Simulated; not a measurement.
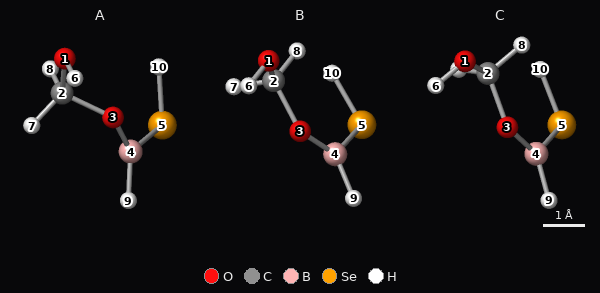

3 geometries from a converged minimum-energy path of CH₅BO₂Se, shuffled. The picture is a ball-and-stick view, seen from a free direction.

Method: RHF/def2-SVP. Set-up: 7 movable images; climbing image; force threshold 0.05 eV/Å; iteration limit 60; starting path by image-dependent pair potential.

Question: One of them is the converged climbing image. Which?

Answer: A. In order along the path, whose images run from 0 to 8: C (image 0, 0.00 eV), B (image 1, +0.02 eV), A (image 4, +0.33 eV). The motion is a rotation about the C2–O3 bond by about 65°, with a turn of about 180° about O3–B4. No bond forms or breaks between the ends. Among the angles between lasting bonds that change up to the highest image: O3–B4–Se5 127.2° → 122.6°, O3–B4–H9 118.8° → 122.2°.

Run times: of two timed runs behind this, the shorter needed 37 s of wall time and the longer 1.7 min, on 2 threads of AMD EPYC 9R45 (Zen 5). The hosts were shared, and the program was a development build.
